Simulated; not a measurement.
**Run report: SnO, single-point calculation**

- system: SnO (slab, 4 atoms in the cell)
- method: DFT PBE+D3(BJ), scalar-relativistic, plane waves, PAW, PAW set soft_1, no spin polarisation

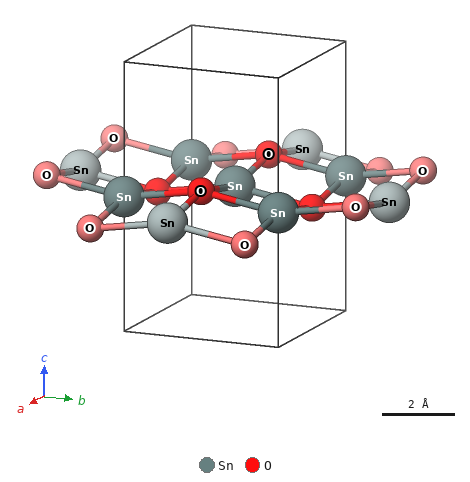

Fig. 1: The structure as given in the input (ball-and-stick view of the cell of the calculation, with the vacuum cut short, seen slightly off an axis; neighbours outside the cell are drawn fainter). An atom can appear more than once, as a periodic image. Near neighbours in the periodic cell (some may lie outside the picture): Sn has 4 O at 2.39 Å; O has 4 Sn at 2.39 Å.

Input file:
```yaml
crystal:
  lattice:
    - [4.723, 0.0, 0.0]
    - [0.0, 4.723, 0.0]
    - [0.0, 0.0, 30.0]
  atoms:
    - { symbol: Sn, position: [0.0, 0.0, 0.5] }
    - { symbol: Sn, position: [0.5, 0.5, 0.5] }
    - { symbol: O, position: [0.0, 0.5, 0.5129166667] }
    - { symbol: O, position: [0.5, 0.0, 0.4870833333] }
  periodic: [true, true, false]
basis:
  ecutwfc: 420
kpoints:
  mp_grid: { grid: [8, 8, 1] }
hamiltonian:
  xc: pbe
  pseudopotentials: { kind: paw, paw: { folder: soft_1 } }
  dispersion: d3bj
scf:
  occupations: { method: gaussian, width: 0.01 }
output:
  forces: true
  stress: true
  eigenvalues: true
  write_density: true
  write_potential: true
  elf: true
  volumetric_format: npy
```

Launched with:
```bash
dft run input.yaml --threads 1 --pin off --max-ram 3072MiB --backend cpu --events-out ev --progress --plain --runs-dir out
```

Log:
```
Engine: dft, aarch64-unknown-linux-gnu
Pseudopotentials: kind: paw
Pseudopotential: Sn, paw, valence charge 14, recommended cutoff 420 eV (normal), [file]
Pseudopotential: O, paw, valence charge 6, recommended cutoff 420 eV (normal), [file]
Functional definition: PBE
  parameter kappa = 0.804
  parameter beta = 0.06672455060314922
  exchange = pbe_x(kappa = kappa, mu = beta*pi^2/3)
  correlation = pbe_c(beta = beta)
Crystal: 4 atoms, lattice volume = 669.202 Å³
Basis set: ecut = 420 eV, 13045 PW (Γ), exchange–correlation on 64×64×432 points (8 copies of the dense FFT grid, shifted against one another)
Bands: 24, of which v1, the nominal top of the filled ones, is band 20 counted from 1 (19 counted from 0)
Symmetry: 16 space group operations
Space group: P4/nmm (ITA 129), of the structure as read, at distance tolerance 8.7e-5 Å
k-points: 15 of 64
Non-local potential: Sn, projectors of the file, l = 0: 2, l = 1: 2, l = 2: 2, l = 3: 1
Non-local potential: O, projectors of the file, l = 0: 2, l = 1: 2, l = 2: 1
PAW form: soft (Blöchl's): semilocal exchange-correlation on the pseudo side does not see the compensation charge
PAW one-centre angular grid: Sn, 590 points (default); XC on 64 Gauss nodes
PAW one-centre angular grid: O, 110 points (default); XC on 64 Gauss nodes
Initial density: superposition of atomic densities (neutral atoms: chi_scale 0, normalization atom)
Initial wavefunctions: pseudopotential atomic-orbital guess
Functional: x = pbe(κ = 0.804, μ = 0.2195149727645171), c = pbe(β = 0.06672455060314922)
SCF iter   1: F=—  HF=-13186.366672 eV  |F-HF|=—  |Δ(HF+E_count)|=         —  Δρ=4.91e-2  dr2=2.08e1  ethr=3.10e-3  ⟨swp⟩=10.5  Hψ=2156  notcnv=0
preconditioner: auto → Resta (q_TF=auto, 1.706 Å⁻¹)  ε∞=1.3  [insulator: Δε(μ)=1.902 eV  Ē_g=17.034 eV  σ=0.010 eV  W_gap=1.00  n_scr=60 (ndim 8)  ℏωp=9.1 eV  f_vac=0.820  D(μ)=0.00/eV (n_scr^D=0)  ε∞_Penn≈1.3  vacuum switching on, ρ_ref=2.1e-2 e/Å³]
SCF iter   2: F=—  HF=-13185.788892 eV  |F-HF|=—  |Δ(HF+E_count)|=   5.78e-1  Δρ=6.84e-2  dr2=2.88e1  ethr=3.10e-3  ⟨swp⟩=6.2  Hψ=1379  notcnv=0
preconditioner: auto → LDOS  [insulator: Δε(μ)=0.478 eV  Ē_g=5.428 eV  σ=0.010 eV  W_gap=0.50  n_scr=60 (ndim 8)  ℏωp=5.7 eV  f_vac=0.834  D(μ)=7.07/eV (n_scr^D=24)  ε∞_Penn≈2.1  β→1.0]
SCF iter   3: F=—  HF=-13181.256903 eV  |F-HF|=—  |Δ(HF+E_count)|=    4.53e0  Δρ=7.41e-3  dr2=3.07e-1  ethr=3.10e-3  ⟨swp⟩=4.5  Hψ=869  notcnv=0
SCF iter   4: F=—  HF=-13181.176990 eV  |F-HF|=—  |Δ(HF+E_count)|=   7.99e-2  Δρ=3.83e-3  dr2=1.42e-1  ethr=7.68e-4  ⟨swp⟩=3.1  Hψ=821  notcnv=0
SCF iter   5: F=—  HF=-13181.154956 eV  |F-HF|=—  |Δ(HF+E_count)|=   2.20e-2  Δρ=1.10e-3  dr2=1.13e-2  ethr=3.54e-4  ⟨swp⟩=3.5  Hψ=621  notcnv=0  defer=1
SCF iter   6: F=—  HF=-13181.153505 eV  |F-HF|=—  |Δ(HF+E_count)|=   1.45e-3  Δρ=3.51e-4  dr2=1.52e-3  ethr=2.83e-5  ⟨swp⟩=3.6  Hψ=704  notcnv=0
SCF iter   7: F=—  HF=-13181.153318 eV  |F-HF|=—  |Δ(HF+E_count)|=   1.87e-4  Δρ=2.28e-4  dr2=6.26e-4  ethr=3.81e-6  ⟨swp⟩=2.5  Hψ=530  notcnv=0
SCF iter   8: F=—  HF=-13181.153215 eV  |F-HF|=—  |Δ(HF+E_count)|=   1.03e-4  Δρ=5.16e-5  dr2=3.54e-5  ethr=1.56e-6  ⟨swp⟩=2.6  Hψ=517  notcnv=0
SCF iter   9: F=—  HF=-13181.153252 eV  |F-HF|=—  |Δ(HF+E_count)|=   3.67e-5  Δρ=6.44e-6  dr2=3.18e-7  ethr=8.86e-8  ⟨swp⟩=3.0  Hψ=696  notcnv=0
SCF iter  10: F=-13181.153251 eV  HF=-13181.153251 eV  |F-HF|=2.31e-9  |Δ(HF+E_count)|=   1.31e-7  Δρ=7.14e-7  dr2=3.48e-9  ethr=2.50e-10  ⟨swp⟩=19.8  Hψ=4186  notcnv=0
SCF 1 converged in 10 iterations: F = -13181.153251 eV  dr2 = 3.48e-9
  greatest PAW one-centre occupation: 0.994 electrons in one spin orbital (limit 2), on the Sn atom at site 1 (counted from 0), in its partial waves of l = 2
```

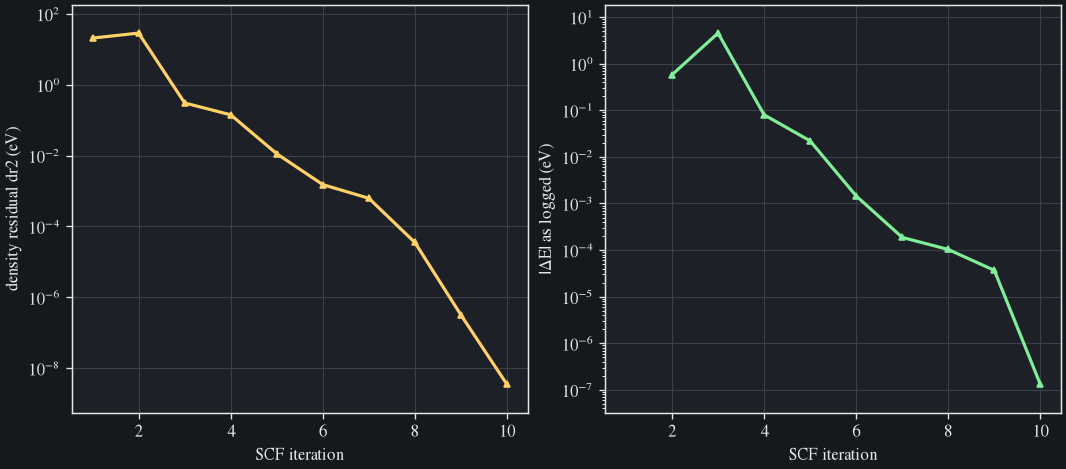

Fig. 2: Convergence of the self-consistent field: density residual dr2 and size of the energy change against the SCF iteration. The residual falls almost steadily, with no more than small rises.

```
SCF converged after 10 iterations
Free energy (F): -13181.153251 eV
Harris-Foulkes:  -13181.153251 eV  (|F-HF|=2.31e-9)
Internal energy: -13181.153251 eV  (E = F + TS)
E sigma→0 (E₀):  -13181.153251 eV
Fermi energy:    -3.037216 eV
--- Per-component energies (eV) ---
  E_band       = -712.554795
  E_kinetic    = 663.709327
  E_local      = -47191.012222  (includes V_loc(G=0)·N_el)
  E_nonlocal   = 394.679509
  E_hartree    = 23242.612662
  E_xc         = -393.271286
  E_vxc        = -340.198191  (∫ρ·V_xc dr)
  E_paw        = -9058.506914  (= ΣΔE_a)
  E_vpaw       = -724.956579  (= ΣTr[D̂ρ^β])
  E_aug_tail   = 0.002065  (compensation charges beyond the density's cutoff)
  E_ewald      = 19161.014944
  E_disp       = -0.381338  (pairwise vdW)
  E_smearing   = -0.000000  (= −TS)
  E_closure    = -0.000000  (closes the sum)
  Σ components = -13181.153251   (vs F -13181.153251, Δ=0.00e0)
--- Forces (eV/Å), atoms counted from 1 ---
  atom   1  Sn     0.00000000     0.00000000     0.00000000
  atom   2  Sn     0.00000000     0.00000000     0.00000000
  atom   3  O      0.00000000     0.00000000    -0.03881300
  atom   4  O      0.00000000     0.00000000     0.03881300
  max |Σ_I F_I| component: 6.94e-18 eV/Å
--- 2D stress c σ (N/m, compression-positive) ---
       -0.137300       0.000000       0.000000
        0.000000      -0.137300       0.000000
        0.000000       0.000000       0.000000
  P = ½ c Tr σ = -0.1373 N/m
--- Band table (eV; the first three rows and the last of 15) ---
  k-point 0: bands = ["-25.4768", "-25.4600", "-25.3125", "-25.3059", "-25.3059", "-25.2833", "-25.2606", "-25.2606", "-25.1121", "-25.0773", "-21.6677", "-20.7124", "-9.6627", "-9.2682", "-9.2682", "-7.9612", "-7.5056", "-7.2865", "-7.2865", "-6.0516", "-2.6505", "-1.2531 (-1.2531°)", "-0.6291", "-0.0276"]
  k-point 1: bands = ["-25.4583", "-25.4507", "-25.3051", "-25.3049", "-25.3033", "-25.2869", "-25.2624", "-25.2624", "-25.1182", "-25.0869", "-21.6474", "-20.7631", "-9.9088", "-9.7614", "-9.1946", "-7.4764", "-7.3608", "-7.1992", "-6.9503", "-6.0199", "-2.6697", "-1.4579 (-1.4579°)", "-0.5283", "0.0683"]
  k-point 2: bands = ["-25.4262", "-25.4094", "-25.3017", "-25.2994", "-25.2966", "-25.2802", "-25.2673", "-25.2668", "-25.1387", "-25.1141", "-21.5822", "-20.9020", "-10.3675", "-10.3518", "-8.9837", "-7.5748", "-7.2651", "-6.4641", "-5.9918", "-5.7530", "-2.7013", "-1.8778", "-0.2159", "0.2803"]
  k-point 14: bands = ["-25.3624", "-25.3624", "-25.3251", "-25.3251", "-25.2549", "-25.2549", "-25.1880", "-25.1880", "-25.1722", "-25.1722", "-21.3804", "-21.3804", "-11.8277", "-11.8277", "-6.6742", "-6.6742", "-6.6380", "-6.6380", "-3.0799", "-3.0799", "-2.6782", "-2.6782", "-2.6363", "-2.6363"]
  ° read free of the cell's end (the report's vacuum.weakly_bound_levels)
```

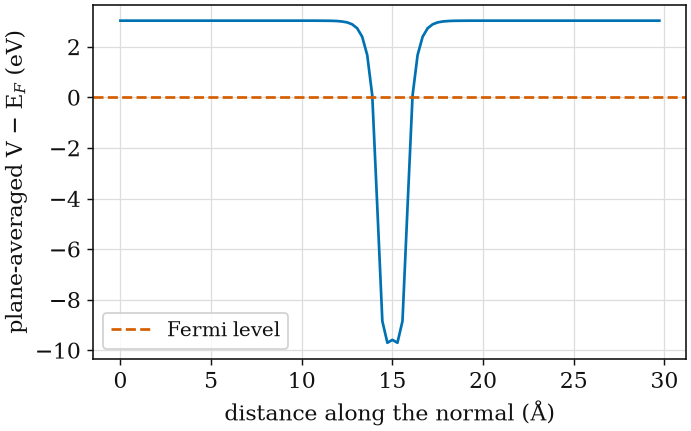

Fig. 3: Plane average of the electrostatic potential energy of an electron across the cell, from the Fermi level. The vacuum level lies 3.04 eV above the Fermi level.

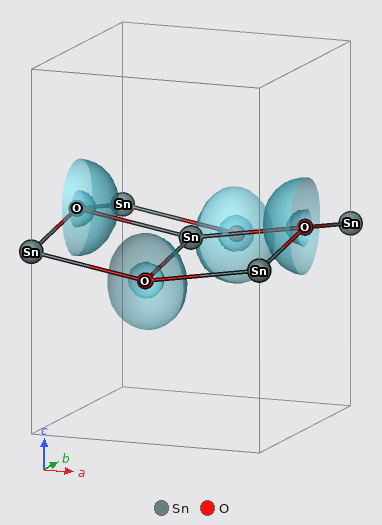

Fig. 4: Isosurface of the ELF at 0.7 (cyan), seen slightly off an axis. Core shells and regions of very low density are left out. Sticks mark near contacts. Values along the shortest contacts: Sn–O (2.39 Å): the ELF is about 0.20 at the midpoint. The fields are those of the smooth PAW valence density.

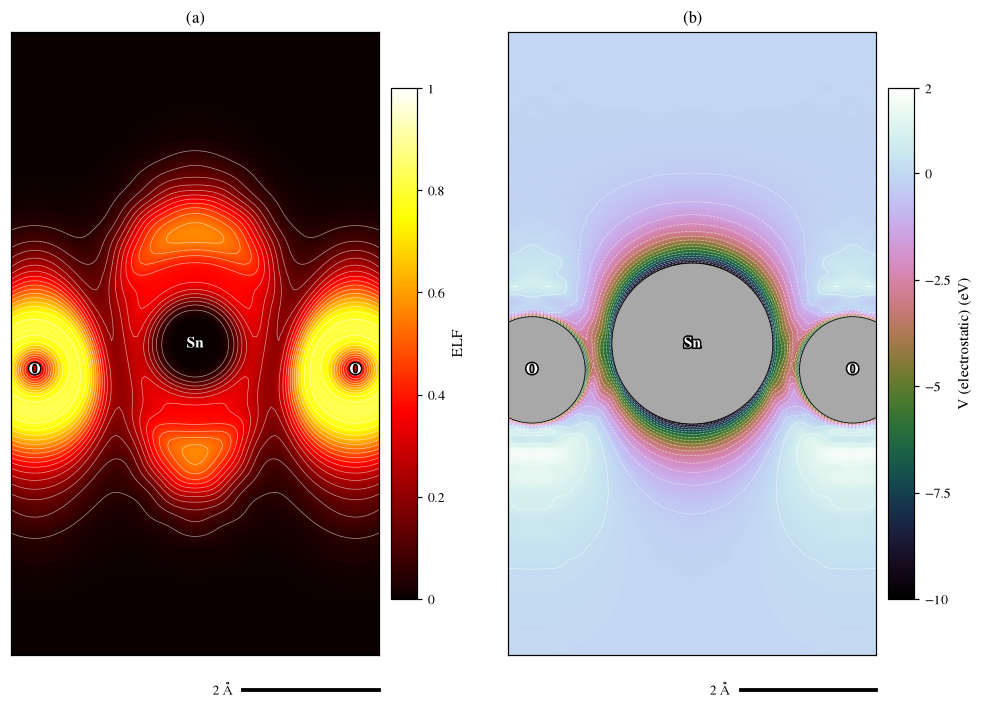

Fig. 5: (a) electron localisation function; (b) electrostatic potential (local pseudopotential plus Hartree) felt by an electron on the (100) plane of the calculation cell, a cut from vacuum to vacuum. Grey discs, where drawn, cover atomic cores. The section cuts through Sn and O sites. Sn–O (2.39 Å): the ELF is about 0.20 at the midpoint.

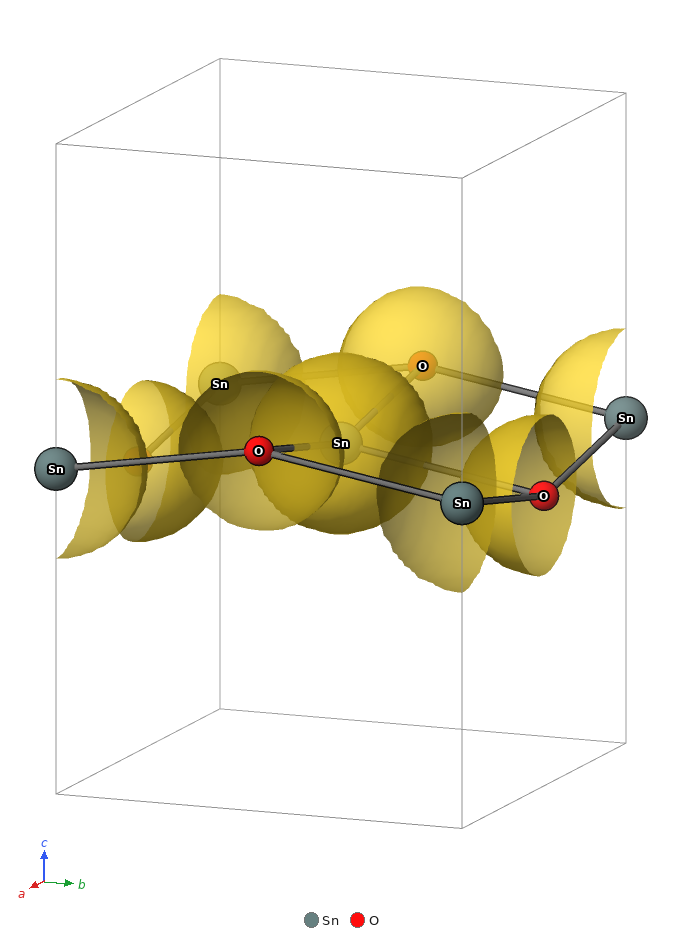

Fig. 6: Isosurface of the valence charge density (pseudo) at 0.5 e/Å³ (yellow), seen slightly off an axis. Sticks mark near contacts. At this value the density breaks into separate islands; it holds about 75 % of the electrons treated as valence (semicore included). It is pinched off along the Sn–O (2.39 Å) contacts. On the grid the lowest density along these lines, outside the cores, is 0.35 e/Å³ (Sn–O, 2.39 Å).

Summary:

- outcome: converged
- electrons treated: 40
- free energy: −13181.1533 eV
- work function, top face: 3.04 eV
- work function, bottom face: 3.04 eV
- Fermi energy: −3.037 eV
- gap on the k-point mesh: 0.09 eV
- work function (upper face): 3.04 eV
- largest force (length of the vector): 0.039 eV/Å
- hardware: 1 thread of Arm Neoverse V2, 24 GiB of memory available, shared host
- wall time: 23 s
- peak memory: 0.68 GiB
